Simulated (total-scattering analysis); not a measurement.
# G(r) of liquid Al₂O₃

70 atoms of liquid Al₂O₃ at 2500 K were simulated by ab initio molecular dynamics, DFT, PBE, plane waves, PAW, Langevin thermostat, no spin, fixed volume, run in the unnamed code. The density is 2.62 g/cm³. All curves are averages over 2.9 ps. That is long enough for bond lengths and angles, too short for slow changes of the network. It starts from the last frame of a classical run.

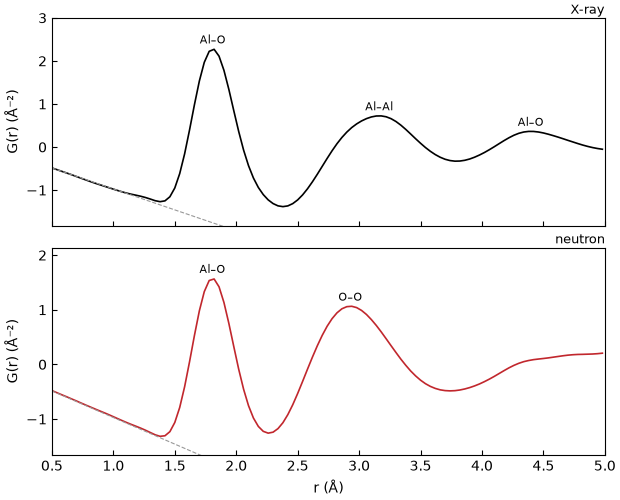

In the X-ray curve the peak at 1.81 Å comes mainly from Al–O pairs, that at 3.16 Å from Al–Al pairs and that at 4.40 Å from Al–O pairs. In the neutron curve the peak at 1.81 Å comes mainly from Al–O pairs and that at 2.93 Å from O–O pairs. X-rays bring out Al–Al (27 % of their weight at Q = 0, 8 % for neutrons), neutrons O–O (51 % against 23 %). The dashed line is −4πρ₀r, with 0.0774 atoms per Å³; G(r) runs along it at small r, where there are no pairs. The curves include the broadening of a measurement up to Q = 20 Å⁻¹ with a Lorch window.

Cost of the run (unnamed code, dynamics of 2552 steps, PBE, Al2O3, 70 atoms, k-mesh 1×1×1, cutoff 420 eV): 65 min of wall time on 4 threads of AMD EPYC 9R45 (Zen 5), shared host.
